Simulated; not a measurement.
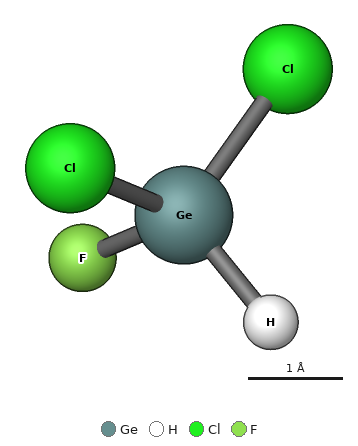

Figure 1. The starting structure (ball-and-stick view, seen at a tilt). Sticks mark near contacts.

**Molecular dynamics, with input and output: GeHCl2F (part 1 of 2)**

The run: molecular dynamics of GeHCl2F. Method and program: RKS PBE0-D4/def2-SVP.

It belongs to a series of runs on one base structure; here: dynamics from the last frame of an earlier run.

**The input**
```yaml
crystal:
  periodic: [false, false, false]
  atoms:
    - { symbol: Ge, position_ang: [0.04326, 0.082576, 0.004812] }
    - { symbol: H, position_ang: [0.022204, 0.100584, 1.543546] }
    - { symbol: Cl, position_ang: [2.043143, -0.099288, -0.706111] }
    - { symbol: Cl, position_ang: [-1.099682, 1.717747, -0.701677] }
    - { symbol: F, position_ang: [-0.725596, -1.273126, -0.630103] }
basis:
  gaussian: { orbitals: def2-SVP }
hamiltonian:
  xc: pbe0
  dispersion: d4
md:
  timestep: 0.5
  n_steps: 150
  ensemble: nvt_langevin
  temperature: 500.0
  initial_velocities: maxwell_boltzmann
  seed: 156057
  friction: 0.02
```

Hardware: 1 thread of Arm Neoverse V1, 24 GiB of memory available, shared host.

Command:
```bash
dft run input.yaml --threads 1 --pin off --max-ram 2048MiB --backend cpu --events-out ev --progress --plain --runs-dir out
```

**The program's output**
```
Engine: dft, aarch64-unknown-linux-gnu
Functional definition: PBE0
  parameter a = 0.25
  parameter kappa = 0.804
  parameter beta = 0.06672455060314922
  exchange = (1 - a)*pbe_x(kappa = kappa, mu = beta*pi^2/3) + a*exact_x
  correlation = pbe_c(beta = beta)
868 factors; integrals over basis functions are off by at most 2.5e-4 eV
mean field evaluation 1: about -84262.8783 eV, gradient 3.5e1 eV
mean field evaluation 2: about -84259.6760 eV, gradient 5.8e1 eV
mean field evaluation 4: about -84264.8228 eV, gradient 1.7e0 eV
mean field evaluation 8: about -84264.8393 eV, gradient 3.4e-2 eV
mean field -84264.83934896 eV, -3096.6757293149 hartree, gradient 7.4e-5 eV, S^2 0.000000; 0 other end points of the search recorded, 0 dependent functions left out
the calculation of the forces begins
reference -84264.83936909 eV, -3096.6757300546 hartree; 38, 38 occupied and 49, 49 virtual orbitals, 868 factors
md step     0: t =     0.00 fs  T =   400.0 K  F+E_penalty+E_count = -84264.95650106 eV  E_kin = 0.258520 eV  (24 SCF iters)
these checks for a lower state are left out or cut short: starts, cluster_reference, orbital_swaps, neighbouring_geometries, increment
868 factors; integrals over basis functions are off by at most 2.4e-4 eV
mean field evaluation 16: about -84264.8265 eV, gradient 1.9e-3 eV
mean field -84264.83863366 eV, -3096.6757030279 hartree, gradient 1.1e-5 eV, S^2 0.000000; 0 other end points of the search recorded, 0 dependent functions left out
the calculation of the forces begins
reference -84264.83865374 eV, -3096.6757037659 hartree; 38, 38 occupied and 49, 49 virtual orbitals, 868 factors
md step     1: t =     0.50 fs  T =   434.8 K  F+E_penalty+E_count = -84264.95578688 eV  E_kin = 0.280979 eV  (28 SCF iters, 3 dispersion substeps)
[... from here on the SCF iterations and repeated set-up lines of each step are left out, up to the last step ...]
md step     2: t =     1.00 fs  T =   373.9 K  F+E_penalty+E_count = -84264.94293343 eV  E_kin = 0.241636 eV  (29 SCF iters, 3 dispersion substeps)
md step     3: t =     1.50 fs  T =   344.3 K  F+E_penalty+E_count = -84264.92072459 eV  E_kin = 0.222537 eV  (29 SCF iters, 3 dispersion substeps)
md step     4: t =     2.00 fs  T =   330.5 K  F+E_penalty+E_count = -84264.89487827 eV  E_kin = 0.213599 eV  (29 SCF iters, 3 dispersion substeps)
md step     5: t =     2.50 fs  T =   319.6 K  F+E_penalty+E_count = -84264.86915157 eV  E_kin = 0.206549 eV  (30 SCF iters, 3 dispersion substeps)
md step     6: t =     3.00 fs  T =   248.9 K  F+E_penalty+E_count = -84264.84859841 eV  E_kin = 0.160867 eV  (29 SCF iters, 3 dispersion substeps)
md step     7: t =     3.50 fs  T =   228.1 K  F+E_penalty+E_count = -84264.83892120 eV  E_kin = 0.147426 eV  (24 SCF iters, 3 dispersion substeps)
md step     8: t =     4.00 fs  T =   198.2 K  F+E_penalty+E_count = -84264.84185022 eV  E_kin = 0.128067 eV  (23 SCF iters, 3 dispersion substeps)
md step     9: t =     4.50 fs  T =   229.9 K  F+E_penalty+E_count = -84264.85401826 eV  E_kin = 0.148595 eV  (23 SCF iters, 3 dispersion substeps)
md step    10: t =     5.00 fs  T =   257.3 K  F+E_penalty+E_count = -84264.87108269 eV  E_kin = 0.166322 eV  (29 SCF iters, 3 dispersion substeps)
md step    11: t =     5.50 fs  T =   292.9 K  F+E_penalty+E_count = -84264.89117003 eV  E_kin = 0.189284 eV  (29 SCF iters, 3 dispersion substeps)
md step    12: t =     6.00 fs  T =   279.3 K  F+E_penalty+E_count = -84264.91136773 eV  E_kin = 0.180540 eV  (30 SCF iters, 3 dispersion substeps)
md step    13: t =     6.50 fs  T =   234.5 K  F+E_penalty+E_count = -84264.92656393 eV  E_kin = 0.151550 eV  (29 SCF iters, 3 dispersion substeps)
md step    14: t =     7.00 fs  T =   237.0 K  F+E_penalty+E_count = -84264.93595761 eV  E_kin = 0.153166 eV  (29 SCF iters, 3 dispersion substeps)
md step    15: t =     7.50 fs  T =   223.8 K  F+E_penalty+E_count = -84264.93962186 eV  E_kin = 0.144641 eV  (30 SCF iters, 3 dispersion substeps)
md step    16: t =     8.00 fs  T =   262.0 K  F+E_penalty+E_count = -84264.93717771 eV  E_kin = 0.169308 eV  (31 SCF iters, 3 dispersion substeps)
md step    17: t =     8.50 fs  T =   292.4 K  F+E_penalty+E_count = -84264.92984980 eV  E_kin = 0.188976 eV  (27 SCF iters, 3 dispersion substeps)
md step    18: t =     9.00 fs  T =   284.8 K  F+E_penalty+E_count = -84264.91883179 eV  E_kin = 0.184088 eV  (30 SCF iters, 3 dispersion substeps)
md step    19: t =     9.50 fs  T =   245.5 K  F+E_penalty+E_count = -84264.90529070 eV  E_kin = 0.158690 eV  (31 SCF iters, 3 dispersion substeps)
md step    20: t =    10.00 fs  T =   216.7 K  F+E_penalty+E_count = -84264.89173749 eV  E_kin = 0.140082 eV  (23 SCF iters, 3 dispersion substeps)
md step    21: t =    10.50 fs  T =   181.2 K  F+E_penalty+E_count = -84264.87879203 eV  E_kin = 0.117129 eV  (22 SCF iters, 3 dispersion substeps)
md step    22: t =    11.00 fs  T =   144.3 K  F+E_penalty+E_count = -84264.86819725 eV  E_kin = 0.093251 eV  (24 SCF iters, 3 dispersion substeps)
md step    23: t =    11.50 fs  T =   132.7 K  F+E_penalty+E_count = -84264.86200928 eV  E_kin = 0.085787 eV  (23 SCF iters, 3 dispersion substeps)
md step    24: t =    12.00 fs  T =   148.7 K  F+E_penalty+E_count = -84264.86083624 eV  E_kin = 0.096084 eV  (23 SCF iters, 3 dispersion substeps)
md step    25: t =    12.50 fs  T =   138.3 K  F+E_penalty+E_count = -84264.86436798 eV  E_kin = 0.089410 eV  (24 SCF iters, 3 dispersion substeps)
md step    26: t =    13.00 fs  T =   184.0 K  F+E_penalty+E_count = -84264.87217662 eV  E_kin = 0.118888 eV  (23 SCF iters, 3 dispersion substeps)
md step    27: t =    13.50 fs  T =   188.4 K  F+E_penalty+E_count = -84264.88470463 eV  E_kin = 0.121751 eV  (24 SCF iters, 3 dispersion substeps)
md step    28: t =    14.00 fs  T =   244.3 K  F+E_penalty+E_count = -84264.89768492 eV  E_kin = 0.157889 eV  (30 SCF iters, 3 dispersion substeps)
md step    29: t =    14.50 fs  T =   252.9 K  F+E_penalty+E_count = -84264.90819007 eV  E_kin = 0.163435 eV  (31 SCF iters, 3 dispersion substeps)
md step    30: t =    15.00 fs  T =   251.6 K  F+E_penalty+E_count = -84264.91480886 eV  E_kin = 0.162641 eV  (31 SCF iters, 3 dispersion substeps)
md step    31: t =    15.50 fs  T =   255.4 K  F+E_penalty+E_count = -84264.91644330 eV  E_kin = 0.165088 eV  (30 SCF iters, 3 dispersion substeps)
md step    32: t =    16.00 fs  T =   292.2 K  F+E_penalty+E_count = -84264.91276418 eV  E_kin = 0.188817 eV  (31 SCF iters, 3 dispersion substeps)
md step    33: t =    16.50 fs  T =   282.3 K  F+E_penalty+E_count = -84264.90304454 eV  E_kin = 0.182447 eV  (31 SCF iters, 3 dispersion substeps)
md step    34: t =    17.00 fs  T =   244.9 K  F+E_penalty+E_count = -84264.88950070 eV  E_kin = 0.158264 eV  (31 SCF iters, 3 dispersion substeps)
md step    35: t =    17.50 fs  T =   262.5 K  F+E_penalty+E_count = -84264.87554456 eV  E_kin = 0.169647 eV  (30 SCF iters, 3 dispersion substeps)
md step    36: t =    18.00 fs  T =   272.9 K  F+E_penalty+E_count = -84264.86357626 eV  E_kin = 0.176367 eV  (23 SCF iters, 3 dispersion substeps)
md step    37: t =    18.50 fs  T =   246.9 K  F+E_penalty+E_count = -84264.85970583 eV  E_kin = 0.159595 eV  (24 SCF iters, 3 dispersion substeps)
md step    38: t =    19.00 fs  T =   286.5 K  F+E_penalty+E_count = -84264.86893263 eV  E_kin = 0.185174 eV  (26 SCF iters, 3 dispersion substeps)
md step    39: t =    19.50 fs  T =   292.4 K  F+E_penalty+E_count = -84264.88784270 eV  E_kin = 0.188960 eV  (25 SCF iters, 3 dispersion substeps)
md step    40: t =    20.00 fs  T =   327.1 K  F+E_penalty+E_count = -84264.90898249 eV  E_kin = 0.211383 eV  (31 SCF iters, 3 dispersion substeps)
md step    41: t =    20.50 fs  T =   332.6 K  F+E_penalty+E_count = -84264.92789070 eV  E_kin = 0.214987 eV  (31 SCF iters, 3 dispersion substeps)
md step    42: t =    21.00 fs  T =   365.4 K  F+E_penalty+E_count = -84264.94334403 eV  E_kin = 0.236185 eV  (31 SCF iters, 3 dispersion substeps)
md step    43: t =    21.50 fs  T =   417.2 K  F+E_penalty+E_count = -84264.95472425 eV  E_kin = 0.269605 eV  (31 SCF iters, 3 dispersion substeps)
md step    44: t =    22.00 fs  T =   437.6 K  F+E_penalty+E_count = -84264.96093262 eV  E_kin = 0.282810 eV  (31 SCF iters, 3 dispersion substeps)
md step    45: t =    22.50 fs  T =   454.3 K  F+E_penalty+E_count = -84264.96321025 eV  E_kin = 0.293599 eV  (31 SCF iters, 3 dispersion substeps)
md step    46: t =    23.00 fs  T =   444.7 K  F+E_penalty+E_count = -84264.96306682 eV  E_kin = 0.287441 eV  (31 SCF iters, 3 dispersion substeps)
md step    47: t =    23.50 fs  T =   459.1 K  F+E_penalty+E_count = -84264.96156354 eV  E_kin = 0.296693 eV  (25 SCF iters, 3 dispersion substeps)
md step    48: t =    24.00 fs  T =   432.7 K  F+E_penalty+E_count = -84264.95976935 eV  E_kin = 0.279665 eV  (25 SCF iters, 3 dispersion substeps)
md step    49: t =    24.50 fs  T =   450.3 K  F+E_penalty+E_count = -84264.95839306 eV  E_kin = 0.291038 eV  (25 SCF iters, 3 dispersion substeps)
md step    50: t =    25.00 fs  T =   399.9 K  F+E_penalty+E_count = -84264.95738739 eV  E_kin = 0.258424 eV  (25 SCF iters, 3 dispersion substeps)
md step    51: t =    25.50 fs  T =   378.8 K  F+E_penalty+E_count = -84264.95629927 eV  E_kin = 0.244816 eV  (25 SCF iters, 3 dispersion substeps)
md step    52: t =    26.00 fs  T =   389.0 K  F+E_penalty+E_count = -84264.95725312 eV  E_kin = 0.251421 eV  (25 SCF iters, 3 dispersion substeps)
md step    53: t =    26.50 fs  T =   430.1 K  F+E_penalty+E_count = -84264.96049204 eV  E_kin = 0.277969 eV  (23 SCF iters, 3 dispersion substeps)
md step    54: t =    27.00 fs  T =   452.7 K  F+E_penalty+E_count = -84264.96350876 eV  E_kin = 0.292582 eV  (24 SCF iters, 3 dispersion substeps)
md step    55: t =    27.50 fs  T =   504.3 K  F+E_penalty+E_count = -84264.96723516 eV  E_kin = 0.325953 eV  (23 SCF iters, 3 dispersion substeps)
md step    56: t =    28.00 fs  T =   449.6 K  F+E_penalty+E_count = -84264.97267625 eV  E_kin = 0.290579 eV  (23 SCF iters, 3 dispersion substeps)
md step    57: t =    28.50 fs  T =   492.7 K  F+E_penalty+E_count = -84264.97740734 eV  E_kin = 0.318403 eV  (30 SCF iters, 3 dispersion substeps)
md step    58: t =    29.00 fs  T =   514.4 K  F+E_penalty+E_count = -84264.97893003 eV  E_kin = 0.332431 eV  (26 SCF iters, 3 dispersion substeps)
md step    59: t =    29.50 fs  T =   538.0 K  F+E_penalty+E_count = -84264.97592249 eV  E_kin = 0.347678 eV  (30 SCF iters, 3 dispersion substeps)
md step    60: t =    30.00 fs  T =   579.4 K  F+E_penalty+E_count = -84264.96759322 eV  E_kin = 0.374491 eV  (30 SCF iters, 3 dispersion substeps)
md step    61: t =    30.50 fs  T =   536.4 K  F+E_penalty+E_count = -84264.95379689 eV  E_kin = 0.346701 eV  (29 SCF iters, 3 dispersion substeps)
md step    62: t =    31.00 fs  T =   452.7 K  F+E_penalty+E_count = -84264.93741709 eV  E_kin = 0.292577 eV  (29 SCF iters, 3 dispersion substeps)
md step    63: t =    31.50 fs  T =   385.1 K  F+E_penalty+E_count = -84264.92170624 eV  E_kin = 0.248868 eV  (24 SCF iters, 3 dispersion substeps)
md step    64: t =    32.00 fs  T =   334.3 K  F+E_penalty+E_count = -84264.90747956 eV  E_kin = 0.216044 eV  (24 SCF iters, 3 dispersion substeps)
md step    65: t =    32.50 fs  T =   311.8 K  F+E_penalty+E_count = -84264.89547652 eV  E_kin = 0.201487 eV  (24 SCF iters, 3 dispersion substeps)
md step    66: t =    33.00 fs  T =   365.3 K  F+E_penalty+E_count = -84264.88584171 eV  E_kin = 0.236072 eV  (25 SCF iters, 3 dispersion substeps)
md step    67: t =    33.50 fs  T =   351.9 K  F+E_penalty+E_count = -84264.88006273 eV  E_kin = 0.227446 eV  (25 SCF iters, 3 dispersion substeps)
md step    68: t =    34.00 fs  T =   391.7 K  F+E_penalty+E_count = -84264.87860144 eV  E_kin = 0.253174 eV  (25 SCF iters, 3 dispersion substeps)
md step    69: t =    34.50 fs  T =   394.5 K  F+E_penalty+E_count = -84264.87903880 eV  E_kin = 0.254966 eV  (25 SCF iters, 3 dispersion substeps)
md step    70: t =    35.00 fs  T =   379.4 K  F+E_penalty+E_count = -84264.88069070 eV  E_kin = 0.245183 eV  (30 SCF iters, 3 dispersion substeps)
md step    71: t =    35.50 fs  T =   455.1 K  F+E_penalty+E_count = -84264.88263721 eV  E_kin = 0.294139 eV  (30 SCF iters, 3 dispersion substeps)
md step    72: t =    36.00 fs  T =   438.6 K  F+E_penalty+E_count = -84264.88220739 eV  E_kin = 0.283485 eV  (30 SCF iters, 3 dispersion substeps)
md step    73: t =    36.50 fs  T =   425.2 K  F+E_penalty+E_count = -84264.87745667 eV  E_kin = 0.274837 eV  (30 SCF iters, 3 dispersion substeps)
md step    74: t =    37.00 fs  T =   469.6 K  F+E_penalty+E_count = -84264.86741994 eV  E_kin = 0.303484 eV  (30 SCF iters, 3 dispersion substeps)
md step    75: t =    37.50 fs  T =   446.7 K  F+E_penalty+E_count = -84264.85345636 eV  E_kin = 0.288709 eV  (30 SCF iters, 3 dispersion substeps)
md step    76: t =    38.00 fs  T =   423.4 K  F+E_penalty+E_count = -84264.83780173 eV  E_kin = 0.273622 eV  (30 SCF iters, 3 dispersion substeps)
md step    77: t =    38.50 fs  T =   435.4 K  F+E_penalty+E_count = -84264.82028048 eV  E_kin = 0.281408 eV  (26 SCF iters, 3 dispersion substeps)
md step    78: t =    39.00 fs  T =   365.1 K  F+E_penalty+E_count = -84264.80312729 eV  E_kin = 0.235984 eV  (24 SCF iters, 3 dispersion substeps)
md step    79: t =    39.50 fs  T =   319.0 K  F+E_penalty+E_count = -84264.78937831 eV  E_kin = 0.206186 eV  (25 SCF iters, 3 dispersion substeps)
md step    80: t =    40.00 fs  T =   296.8 K  F+E_penalty+E_count = -84264.77868785 eV  E_kin = 0.191812 eV  (24 SCF iters, 3 dispersion substeps)
md step    81: t =    40.50 fs  T =   234.0 K  F+E_penalty+E_count = -84264.77158015 eV  E_kin = 0.151218 eV  (24 SCF iters, 3 dispersion substeps)
md step    82: t =    41.00 fs  T =   201.7 K  F+E_penalty+E_count = -84264.77056862 eV  E_kin = 0.130355 eV  (24 SCF iters, 3 dispersion substeps)
md step    83: t =    41.50 fs  T =   225.6 K  F+E_penalty+E_count = -84264.77499719 eV  E_kin = 0.145837 eV  (24 SCF iters, 3 dispersion substeps)
md step    84: t =    42.00 fs  T =   244.0 K  F+E_penalty+E_count = -84264.78557362 eV  E_kin = 0.157722 eV  (24 SCF iters, 3 dispersion substeps)
md step    85: t =    42.50 fs  T =   312.0 K  F+E_penalty+E_count = -84264.80188391 eV  E_kin = 0.201630 eV  (25 SCF iters, 3 dispersion substeps)
md step    86: t =    43.00 fs  T =   364.9 K  F+E_penalty+E_count = -84264.82093588 eV  E_kin = 0.235847 eV  (30 SCF iters, 3 dispersion substeps)
md step    87: t =    43.50 fs  T =   405.5 K  F+E_penalty+E_count = -84264.83964080 eV  E_kin = 0.262086 eV  (30 SCF iters, 3 dispersion substeps)
md step    88: t =    44.00 fs  T =   402.5 K  F+E_penalty+E_count = -84264.85438591 eV  E_kin = 0.260165 eV  (30 SCF iters, 3 dispersion substeps)
md step    89: t =    44.50 fs  T =   430.1 K  F+E_penalty+E_count = -84264.86296689 eV  E_kin = 0.277947 eV  (30 SCF iters, 3 dispersion substeps)
md step    90: t =    45.00 fs  T =   470.3 K  F+E_penalty+E_count = -84264.86454777 eV  E_kin = 0.303935 eV  (30 SCF iters, 3 dispersion substeps)
md step    91: t =    45.50 fs  T =   474.1 K  F+E_penalty+E_count = -84264.85657869 eV  E_kin = 0.306387 eV  (30 SCF iters, 3 dispersion substeps)
md step    92: t =    46.00 fs  T =   497.9 K  F+E_penalty+E_count = -84264.83844314 eV  E_kin = 0.321761 eV  (30 SCF iters, 3 dispersion substeps)
md step    93: t =    46.50 fs  T =   479.2 K  F+E_penalty+E_count = -84264.81355217 eV  E_kin = 0.309708 eV  (29 SCF iters, 3 dispersion substeps)
md step    94: t =    47.00 fs  T =   437.9 K  F+E_penalty+E_count = -84264.78968351 eV  E_kin = 0.283022 eV  (30 SCF iters, 3 dispersion substeps)
md step    95: t =    47.50 fs  T =   514.1 K  F+E_penalty+E_count = -84264.77691649 eV  E_kin = 0.332276 eV  (30 SCF iters, 3 dispersion substeps)
md step    96: t =    48.00 fs  T =   506.9 K  F+E_penalty+E_count = -84264.77780744 eV  E_kin = 0.327628 eV  (24 SCF iters, 3 dispersion substeps)
md step    97: t =    48.50 fs  T =   546.1 K  F+E_penalty+E_count = -84264.78997974 eV  E_kin = 0.352960 eV  (26 SCF iters, 3 dispersion substeps)
md step    98: t =    49.00 fs  T =   563.5 K  F+E_penalty+E_count = -84264.81176289 eV  E_kin = 0.364167 eV  (29 SCF iters, 3 dispersion substeps)
md step    99: t =    49.50 fs  T =   610.3 K  F+E_penalty+E_count = -84264.83589886 eV  E_kin = 0.394408 eV  (29 SCF iters, 3 dispersion substeps)
md step   100: t =    50.00 fs  T =   530.0 K  F+E_penalty+E_count = -84264.85370020 eV  E_kin = 0.342545 eV  (30 SCF iters, 3 dispersion substeps)
md step   101: t =    50.50 fs  T =   492.5 K  F+E_penalty+E_count = -84264.86245971 eV  E_kin = 0.318271 eV  (29 SCF iters, 3 dispersion substeps)
md step   102: t =    51.00 fs  T =   522.4 K  F+E_penalty+E_count = -84264.86223165 eV  E_kin = 0.337632 eV  (30 SCF iters, 3 dispersion substeps)
md step   103: t =    51.50 fs  T =   503.1 K  F+E_penalty+E_count = -84264.85329363 eV  E_kin = 0.325185 eV  (30 SCF iters, 3 dispersion substeps)
md step   104: t =    52.00 fs  T =   425.0 K  F+E_penalty+E_count = -84264.83827558 eV  E_kin = 0.274666 eV  (30 SCF iters, 3 dispersion substeps)
md step   105: t =    52.50 fs  T =   435.2 K  F+E_penalty+E_count = -84264.81868084 eV  E_kin = 0.281244 eV  (30 SCF iters, 3 dispersion substeps)
md step   106: t =    53.00 fs  T =   466.2 K  F+E_penalty+E_count = -84264.79389848 eV  E_kin = 0.301330 eV  (30 SCF iters, 3 dispersion substeps)
md step   107: t =    53.50 fs  T =   453.9 K  F+E_penalty+E_count = -84264.76559163 eV  E_kin = 0.293363 eV  (30 SCF iters, 3 dispersion substeps)
md step   108: t =    54.00 fs  T =   520.4 K  F+E_penalty+E_count = -84264.73677377 eV  E_kin = 0.336320 eV  (30 SCF iters, 3 dispersion substeps)
md step   109: t =    54.50 fs  T =   457.0 K  F+E_penalty+E_count = -84264.71061257 eV  E_kin = 0.295339 eV  (24 SCF iters, 3 dispersion substeps)
md step   110: t =    55.00 fs  T =   427.7 K  F+E_penalty+E_count = -84264.68933502 eV  E_kin = 0.276398 eV  (24 SCF iters, 3 dispersion substeps)
md step   111: t =    55.50 fs  T =   454.3 K  F+E_penalty+E_count = -84264.67761187 eV  E_kin = 0.293645 eV  (25 SCF iters, 3 dispersion substeps)
md step   112: t =    56.00 fs  T =   446.0 K  F+E_penalty+E_count = -84264.68096005 eV  E_kin = 0.288277 eV  (24 SCF iters, 3 dispersion substeps)
md step   113: t =    56.50 fs  T =   468.5 K  F+E_penalty+E_count = -84264.69392063 eV  E_kin = 0.302770 eV  (25 SCF iters, 3 dispersion substeps)
md step   114: t =    57.00 fs  T =   506.3 K  F+E_penalty+E_count = -84264.71202334 eV  E_kin = 0.327200 eV  (25 SCF iters, 3 dispersion substeps)
md step   115: t =    57.50 fs  T =   550.2 K  F+E_penalty+E_count = -84264.73468232 eV  E_kin = 0.355581 eV  (25 SCF iters, 3 dispersion substeps)
md step   116: t =    58.00 fs  T =   554.1 K  F+E_penalty+E_count = -84264.76024607 eV  E_kin = 0.358112 eV  (27 SCF iters, 3 dispersion substeps)
```

The PBE0-D4/def2-SVP dynamics run behind this (5 atoms in its input) took 8.8 min (wall time) on one thread of Arm Neoverse V1. The machine was shared, so the time is rough. The program was a development build.
